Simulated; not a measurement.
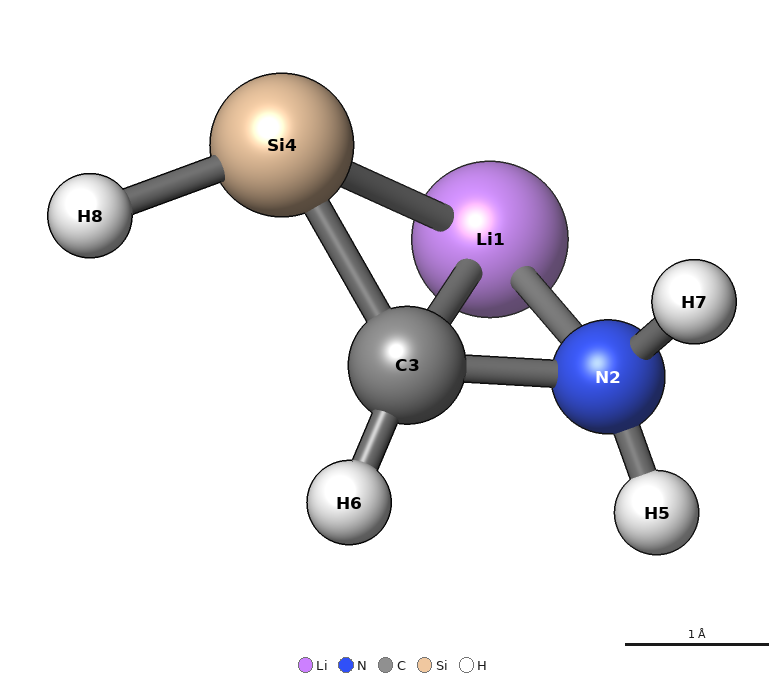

Orthographic view with a scale bar. The computed structure is the end point of a PBE0-D4/def2-TZVP optimisation. No frequency run is at hand to confirm it as a minimum.

Reconstruct the coordinates (Å) as seen: x to the right, y up, z towards the viewer, origin at the mean of the atomic positions.

```xyz
8
CH4LiNSi
Li   0.30   0.65  -1.62
N    1.13  -0.31  -0.18
C   -0.28  -0.23   0.22
Si  -1.16   1.31   0.17
H    1.47  -1.26  -0.20
H   -0.69  -1.19   0.53
H    1.73   0.21   0.44
H   -2.50   0.82   0.65
```

The PBE0-D4/def2-TZVP run behind this (8 atoms in its input) took 17 s (wall time) on 2 threads of Intel Xeon 6975P-C. The host was shared with other jobs. The program was a development build.
